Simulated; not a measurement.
# SnGe: vibrational heat capacity

SnGe, hexagonal, space group P6₃mc (No. 186), a = 4.268 Å and c = 7.027 Å. The phonons behind the curve were computed with LDA by linear response on a 3 × 3 × 2 mesh of wavevectors (a plane-wave cutoff of 420 eV and 12 × 12 × 6 k-points), at the computed lattice constants.

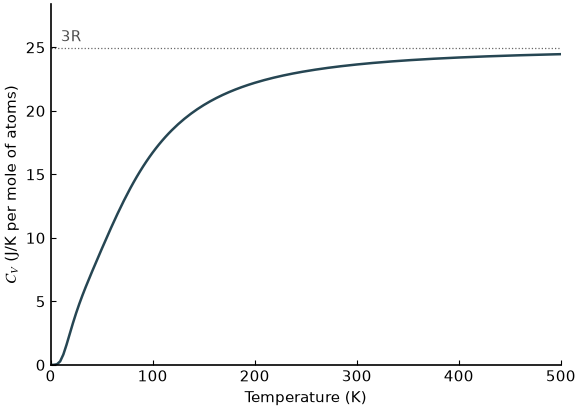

At 300 K the heat capacity is 23.6 J/K per mole of atoms, 95 % of the classical 3R = 24.9. Half of 3R is reached at 69 K and 90 % at 211 K. The highest phonon frequency is 237 cm⁻¹, which corresponds to 341 K: far below that temperature the stiffest modes are hardly excited. All of this is harmonic, at constant volume.

The structure was drawn up for calculations; no measured crystal of this kind stands behind it.

The run (DFPT phonons, LDA, SnGe, 4 atoms, k-mesh 12×12×6, cutoff 420 eV, q-mesh 3×3×2) took 13 min on 4 threads of AMD EPYC 9R45 (Zen 5), shared host.
